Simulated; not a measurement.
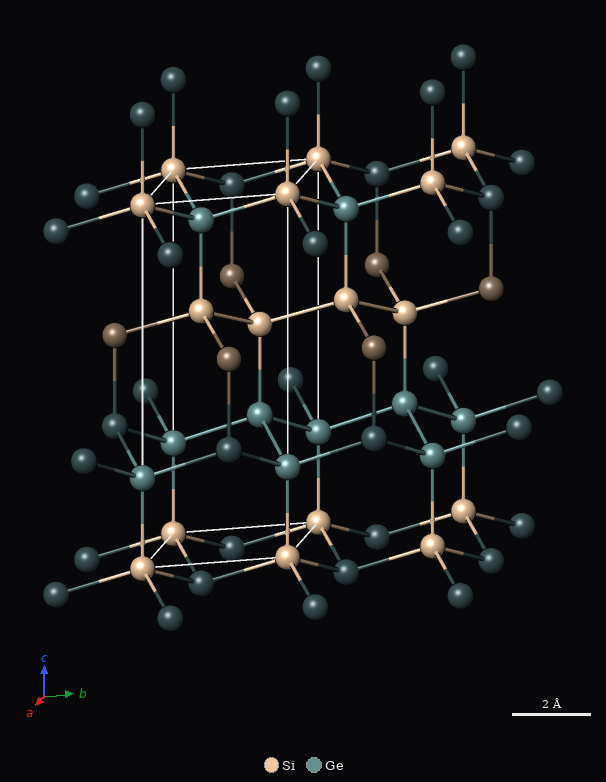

*The structure as given in the input (ball-and-stick view of the cell of the calculation, repeated 1 × 2 × 1, seen slightly off an axis; neighbours outside the cell are drawn fainter). An atom can appear more than once, as a periodic image.*

**Single-point calculation of GeSi**

- system: GeSi (P3m1, 6 atoms in the cell)
- method: DFT, PBEsol, plane waves, PAW, no spin polarisation

The structure was built on a prototype by a generator. The geometry comes from this level: r2SCAN. It belongs to a series of runs on one base structure; here: scf.mixing.preconditioner = kerker.

### Log
```
scf.n_extra_bands = 5 over 27 filled bands (N_el = 54.0): the run solves 32 bands
Engine: dft, aarch64-unknown-linux-gnu
Pseudopotentials: kind: paw
Pseudopotential: Si, paw, valence charge 4, recommended cutoff 420 eV (normal), Si.paw
Pseudopotential: Ge, paw, valence charge 14, recommended cutoff 420 eV (normal), Ge.paw
Functional definition: PBEsol
  exchange = pbesol_x
  correlation = pbesol_c
Crystal: 6 atoms, lattice volume = 128.176 Å³
Basis set: ecut = 420 eV, 2553 PW (Γ), exchange–correlation on 54×54×144 points (8 copies of the dense FFT grid, shifted against one another)
Bands: 32, of which v1, the nominal top of the filled ones, is band 27 counted from 1 (26 counted from 0)
Symmetry: 6 space group operations
Space group: P3m1 (ITA 156), of the structure as read, at distance tolerance 5.0e-5 Å
k-points: 14 of 72 (time reversal used)
Non-local potential: Si, projectors of the file, l = 0: 2, l = 1: 2, l = 2: 2
Non-local potential: Ge, projectors of the file, l = 0: 2, l = 1: 2, l = 2: 3, l = 3: 1
PAW form: soft (Blöchl's): semilocal exchange-correlation on the pseudo side does not see the compensation charge
PAW frozen core: Si, regenerated for the run's functional, and the local potential with it (the file was generated under x = pbe(κ = 0.804, μ = 0.2195149727645171), c = pbe(β = 0.06672455060314922))
PAW frozen core: Ge, regenerated for the run's functional, and the local potential with it (the file was generated under x = pbe(κ = 0.804, μ = 0.2195149727645171), c = pbe(β = 0.06672455060314922))
PAW one-centre angular grid: Si, 110 points (default); XC on 64 Gauss nodes
PAW one-centre angular grid: Ge, 590 points (default); XC on 64 Gauss nodes
Initial density: superposition of atomic densities (neutral atoms: chi_scale 0, normalization atom), corrected by the library's trained network
Initial wavefunctions: pseudopotential atomic-orbital guess
Functional: x = pbesol(κ = 0.804, μ = 0.12345679012345678), c = pbesol(β = 0.046)
SCF iter   1: F=—  HF=-14624.831398 eV  |F-HF|=—  |Δ(HF+E_count)|=         —  Δρ=2.74e-3  dr2=2.74e-2  ethr=1.77e-3  ⟨swp⟩=4.5  Hψ=1646  notcnv=0  defer=33
SCF iter   2: F=—  HF=-14624.826769 eV  |F-HF|=—  |Δ(HF+E_count)|=   4.63e-3  Δρ=1.83e-3  dr2=1.54e-2  ethr=5.08e-5  ⟨swp⟩=1.4  Hψ=566  notcnv=0  defer=36
SCF iter   3: F=—  HF=-14624.824648 eV  |F-HF|=—  |Δ(HF+E_count)|=   2.12e-3  Δρ=9.45e-4  dr2=2.05e-3  ethr=2.86e-5  ⟨swp⟩=3.4  Hψ=848  notcnv=0  defer=42
SCF iter   4: F=—  HF=-14624.824121 eV  |F-HF|=—  |Δ(HF+E_count)|=   5.26e-4  Δρ=3.10e-4  dr2=8.94e-4  ethr=3.79e-6  ⟨swp⟩=2.0  Hψ=842  notcnv=0  defer=41
SCF iter   5: F=—  HF=-14624.823995 eV  |F-HF|=—  |Δ(HF+E_count)|=   1.27e-4  Δρ=2.56e-4  dr2=2.66e-4  ethr=1.65e-6  ⟨swp⟩=2.0  Hψ=485  notcnv=0  defer=35
SCF iter   6: F=—  HF=-14624.823920 eV  |F-HF|=—  |Δ(HF+E_count)|=   7.53e-5  Δρ=1.63e-4  dr2=4.40e-5  ethr=4.92e-7  ⟨swp⟩=3.0  Hψ=812  notcnv=0  defer=26
SCF iter   7: F=—  HF=-14624.823855 eV  |F-HF|=—  |Δ(HF+E_count)|=   6.49e-5  Δρ=3.99e-5  dr2=3.16e-6  ethr=8.15e-8  ⟨swp⟩=2.0  Hψ=820  notcnv=0  defer=18
SCF iter   8: F=—  HF=-14624.823853 eV  |F-HF|=—  |Δ(HF+E_count)|=   1.41e-6  Δρ=2.73e-5  dr2=7.82e-7  ethr=5.84e-9  ⟨swp⟩=2.0  Hψ=813  notcnv=0  defer=18
SCF iter   9: F=—  HF=-14624.823853 eV  |F-HF|=—  |Δ(HF+E_count)|=   1.13e-7  Δρ=1.33e-5  dr2=1.27e-7  ethr=1.45e-9  ⟨swp⟩=2.0  Hψ=812  notcnv=0  defer=18
SCF iter  10: F=-14624.823853 eV  HF=-14624.823853 eV  |F-HF|=2.60e-9  |Δ(HF+E_count)|=   6.11e-8  Δρ=1.24e-6  dr2=4.27e-9  ethr=1.85e-10  ⟨swp⟩=10.4  Hψ=2119  notcnv=0
SCF 1 converged in 10 iterations: F = -14624.823853 eV  dr2 = 4.27e-9
  greatest PAW one-centre occupation: 0.998 electrons in one spin orbital (limit 2), on the Ge atom at site 5 (counted from 0), in its partial waves of l = 2
```

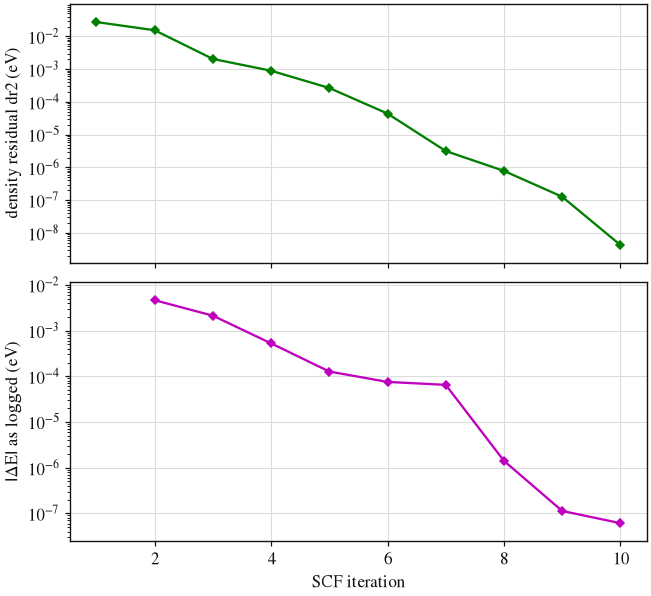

*Convergence of the self-consistent field: density residual dr2 and size of the energy change against the SCF iteration.*

The residual falls at every step.

```
SCF converged after 10 iterations
Free energy (F): -14624.823853 eV
Harris-Foulkes:  -14624.823853 eV  (|F-HF|=2.60e-9)
Internal energy: -14624.823853 eV  (E = F + TS)
E sigma→0 (E₀):  -14624.823853 eV
Fermi energy:    7.437250 eV
--- Per-component energies (eV) ---
  E_band       = -461.695431
  E_kinetic    = 455.290150
  E_local      = -9152.679097  (includes V_loc(G=0)·N_el)
  E_nonlocal   = 1339.420491
  E_hartree    = 4090.270649
  E_xc         = -388.812776
  E_vxc        = -334.587146  (∫ρ·V_xc dr)
  E_paw        = -7435.276008  (= ΣΔE_a)
  E_vpaw       = -949.678755  (= ΣTr[D̂ρ^β])
  E_aug_tail   = 0.001009  (compensation charges beyond the density's cutoff)
  E_ewald      = -3535.886764
  E_core_change = 2.848491  (= ΣΔE_core)
  E_smearing   = -0.000000  (= −TS)
  E_closure    = 0.000000  (closes the sum)
  Σ components = -14624.823853   (vs F -14624.823853, Δ=0.00e0)
--- Forces (eV/Å), atoms counted from 1 ---
  atom   1  Si     0.00000000     0.00000000     0.00239334
  atom   2  Si     0.00000000    -0.00000000    -0.01823343
  atom   3  Ge    -0.00000000     0.00000000     0.02072968
  atom   4  Ge     0.00000000    -0.00000000    -0.00463042
  atom   5  Si     0.00000000    -0.00000000     0.01900971
  atom   6  Ge     0.00000000     0.00000000    -0.01927298
  max |Σ_I F_I| component: 4.10e-6 eV/Å
--- Stress (GPa, compression-positive) ---
       -0.190733      -0.000000       0.000000
       -0.000000      -0.190733      -0.000000
        0.000000      -0.000000      -0.410814
  P = ⅓ Tr σ = -0.2641 GPa (-2.641 kbar)
--- Band table (eV; the first three rows and the last of 14) ---
  k-point 0: bands = ["-17.1524", "-17.1524", "-17.0707", "-17.0707", "-16.9998", "-16.9976", "-16.9942", "-16.9919", "-16.9919", "-16.9675", "-16.9675", "-16.8764", "-16.8764", "-16.8409", "-16.8409", "-5.0843", "-3.9346", "-3.4113", "1.4292", "1.8593", "6.0487", "6.0487", "6.4014", "6.4014", "7.3676", "7.4372", "7.4372", "8.1585", "8.3837", "9.0923", "9.7874", "9.7874"]
  k-point 1: bands = ["-17.1524", "-17.1524", "-17.0707", "-17.0707", "-16.9998", "-16.9976", "-16.9942", "-16.9919", "-16.9919", "-16.9675", "-16.9675", "-16.8764", "-16.8764", "-16.8409", "-16.8409", "-4.8812", "-4.5414", "-2.7405", "0.0441", "4.5129", "4.7406", "5.9582", "5.9582", "6.7215", "6.7215", "7.0914", "7.0914", "8.1501", "8.9820", "9.0111", "10.2312", "10.2312"]
  k-point 2: bands = ["-17.1585", "-17.1523", "-17.0637", "-17.0529", "-17.0066", "-16.9967", "-16.9924", "-16.9904", "-16.9852", "-16.9681", "-16.9670", "-16.8944", "-16.8891", "-16.8378", "-16.8305", "-4.7719", "-3.6328", "-3.1109", "1.3881", "1.8758", "4.2019", "4.8682", "4.9794", "5.3814", "6.1806", "6.7386", "6.8415", "9.0698", "9.3887", "9.5935", "10.2227", "10.7453"]
  k-point 13: bands = ["-17.1867", "-17.0939", "-17.0938", "-16.9930", "-16.9916", "-16.9881", "-16.9851", "-16.9808", "-16.9805", "-16.9674", "-16.9670", "-16.9665", "-16.8875", "-16.8875", "-16.7976", "-2.0176", "-1.9414", "-1.9257", "0.0179", "0.0689", "0.1393", "3.1337", "3.2297", "3.3812", "4.5131", "4.5139", "4.5177", "10.5783", "10.5925", "10.5953", "10.6757", "10.7838"]
```

The run was set up as follows.

### Input
```yaml
crystal:
  lattice:
    - [3.9260572803, 0.0, 0.0]
    - [-1.9630286401, 3.4000653414, 0.0]
    - [0.0, 0.0, 9.6020305762]
  atoms:
    - { symbol: Si, position: [0.0, 0.0, -0.0015507815] }
    - { symbol: Si, position: [0.6666666667, 0.3333333333, 0.6646406582] }
    - { symbol: Ge, position: [0.3333333333, 0.6666666667, 0.3368280407] }
    - { symbol: Ge, position: [0.6666666667, 0.3333333333, 0.9155447654] }
    - { symbol: Si, position: [0.3333333333, 0.6666666667, 0.586869561] }
    - { symbol: Ge, position: [0.0, 0.0, 0.2476677561] }
kpoints:
  mp_grid: { grid: [6, 6, 2] }
hamiltonian:
  xc: pbesol
scf:
  occupations: { method: fixed }
  n_extra_bands: 5
  mixing: { preconditioner: kerker }
output:
  forces: true
  stress: true
  eigenvalues: true
```

Launched with:
```bash
dft run input.yaml --threads 4 --pin off --max-ram 4608MiB --backend cpu --events-out ev --progress --plain --runs-dir out
```

### Results in brief

- outcome: converged
- space group (tolerance 0.01 Å): P3m1 (156)
- electrons treated: 54
- free energy: −14624.8239 eV
- Fermi energy: 7.437 eV
- gap on the k-point mesh: 0.48 eV
- pressure: −0.26 GPa
- largest force (length of the vector): 0.021 eV/Å
- hardware: 4 threads of Arm Neoverse V2, 112 GiB of memory available, shared host
- wall time: 1.6 s (CPU time 5.9 s)
- peak memory: 0.4 GiB

Settings chosen away from the usual ones: scf.mixing.preconditioner = kerker.
